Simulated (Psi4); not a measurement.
# UMP2/def2-TZVPD (density fitting, density fitting for correlation, sweep point 4) run of LiO (lithium oxide)

Aim: a geometry optimisation of LiO (lithium oxide). Input form: a Python script.

The results are computed with Psi4 1.11.

## (1) The structure to begin with

The species is LiO (2 atoms), typed as a doublet with charge 0. As SMILES, `[Li][O]`. Geometry: a GFN2-xTB relaxation, a rough one for these elements and not checked as a minimum. The run starts from this shape.

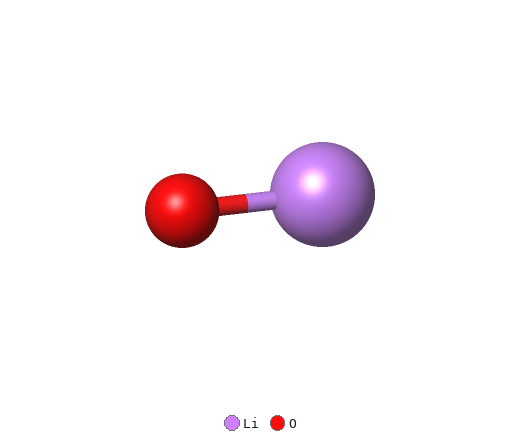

The structure, seen from a chosen angle (lithium purple, oxygen red).

## (2) A geometry optimisation at UMP2/def2-TZVPD (density fitting, density fitting for correlation, sweep point 4)

Contents of job.py:

```python
import psi4

psi4.set_memory(1600000000)
psi4.set_num_threads(1)
psi4.core.set_output_file('lio.out', False)

geom = psi4.geometry("""
0 2
Li     0.00000000     0.00000000     0.00000000
O      0.00000000     0.00000000     2.95893317
units bohr
symmetry c1
""")

options = {'reference': 'uhf', 'puream': True, 'scf_type': 'df', 'num_frozen_docc': 1, 'g_convergence': 'gau_tight', 'geom_maxiter': 50, 'maxiter': 150}
psi4.set_options(options)

energy_value, wavefunction = psi4.optimize('mp2/def2-TZVPD', return_wfn=True)
print('E =', round(energy_value, 9))
print(geom.to_string(dtype='xyz', units='Angstrom'))
```

Run with:

```bash
$ python job.py
```

lio.out:

```text
gradient() will perform analytic gradient computation.
    For method 'MP2', SCF Algorithm Type (re)set to DISK_DF.

   => Loading Basis Set <=

    Name: DEF2-TZVPD
    Role: ORBITAL
    Keyword: BASIS

         ---------------------------------------------------------
                                   SCF
                              UHF Reference
                        1 Threads,   1525 MiB Core
         ---------------------------------------------------------

  ==> Geometry <==

    Molecular point group: c1
    Full point group: C_inf_v

    Geometry (in Bohr), charge = 0, multiplicity = 2:

[... 329 lines left out ...]
	For this residual convergence, default PCG convergence is:     1.00e-07
[... 421 lines left out ...]
	Warning: cc_lambda option is changed to TRUE
[... 375 lines left out ...]
  R_CONVERGENCE                 => (empty)
[... 390 lines left out ...]
  R_CONVERGENCE                 => (empty)
[... 405 lines left out ...]
	Warning: cc_lambda option is changed to TRUE
[... 390 lines left out ...]
	For this energy convergence, default residual convergence is:     3.16e-07
[... 422 lines left out ...]
	DF-SOS-MP2 Total Energy (a.u.)     :   -82.55525782673202
[... 492 lines left out ...]
	Measures of convergence in internal coordinates in au.
[... 3 lines left out ...]
	----------------------------------------------------------------------------------------------
	   Step    Total Energy     Delta E     Max Force     RMS Force      Max Disp      RMS Disp
	----------------------------------------------------------------------------------------------
	  Convergence Criteria              o    1.50e-05 *    1.00e-05 *    6.00e-05 *    4.00e-05 *
	----------------------------------------------------------------------------------------------
	     8     -82.55093283   -3.60e-10 o    1.08e-06 *    1.08e-06 *    8.05e-06 *    8.05e-06 *  ~
	----------------------------------------------------------------------------------------------

Next Geometry in Ang
	Fragment 1 (Ang)

	   Li   0.0000000000   0.0000000000  -1.1842035635
	    O   0.0000000000   0.0000000000   0.5194398095

    Final optimized geometry and variables:
    Molecular point group: c1
    Full point group: C_inf_v

    Geometry (in Bohr), charge = 0, multiplicity = 2:

    LI           0.000000000000     0.000000000000    -2.237816385519
    O            0.000000000000     0.000000000000     0.981594952190

[set-up sections that repeat, and orbital energies of the middle runs, are left out above]
```

Standard output:

```text
Some dependencies such as QCElemental have not yet finished migration to pydantic v2. If issues are encountered please downgrade pydantic or upgrade QCElemental as appropriate
	Denominators (dg)(dq) or (dq)(dq) are very small.
	Skipping Hessian update for step 6.
	Denominators (dg)(dq) or (dq)(dq) are very small.
	Skipping Hessian update for step 7.
	Denominators (dg)(dq) or (dq)(dq) are very small.
	Skipping Hessian update for step 6.
Optimizer: Optimization complete!
E = -82.550932833
2
0 2 LiO
Li                    0.000000000000     0.000000000000    -1.184201432881
O                     0.000000000000     0.000000000000     0.519437678808
```

Run time: 24 s. Hardware: 1 thread of Intel Xeon Platinum 8488C (Sapphire Rapids), shared host; peak memory 0.63 GiB.

The path in brief:

| step | energy from the first frame kept (eV) | largest force (eV/Å) |
| --- | --- | --- |
| 0 | 0.0000 | 2.2082 |
| 1 | -0.1182 | 0.7007 |
| 2 | -0.1350 | 0.1772 |
| 3 | -0.1362 | 0.0486 |
| 4 | -0.1363 | 0.0137 |
| 5 | -0.1363 | 0.0039 |
| 6 | -0.1363 | 0.0005 |
| 7 | -0.1363 | 0.0001 |

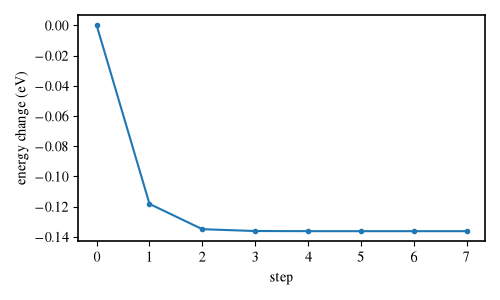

Energy along the run.

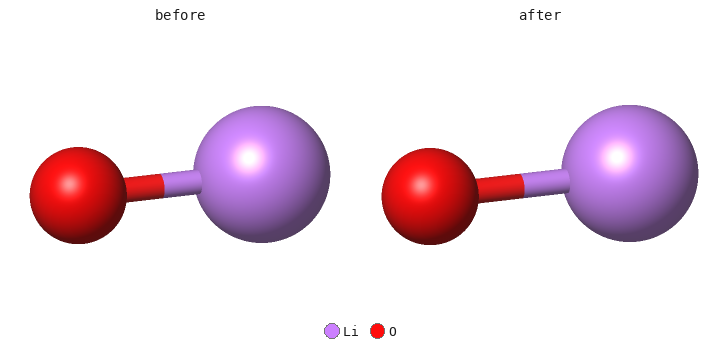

Before and after, at one scale.

After the run. Bond lengths: Li1–O2 1.704 Å.

## (3) Results

At UMP2/def2-TZVPD (density fitting, density fitting for correlation, sweep point 4), 1 core orbital frozen:

| quantity | value |
| --- | --- |
| total energy at the end | -82.55093 Eh |
| HOMO energy (Hartree–Fock orbitals) (highest over α and β) | -9.49 eV |
| LUMO energy (Hartree–Fock orbitals) (lowest over α and β) | -0.19 eV |
| correlation energy (1 core orbital frozen) | -237.1 mEh |
| bond length | 1.704 Å |
| ⟨S²⟩ | 0.759 |

At the final geometry: Bond lengths: Li1–O2 1.704 Å. The optimisation took 8 steps and changed the energy by -0.136 eV.
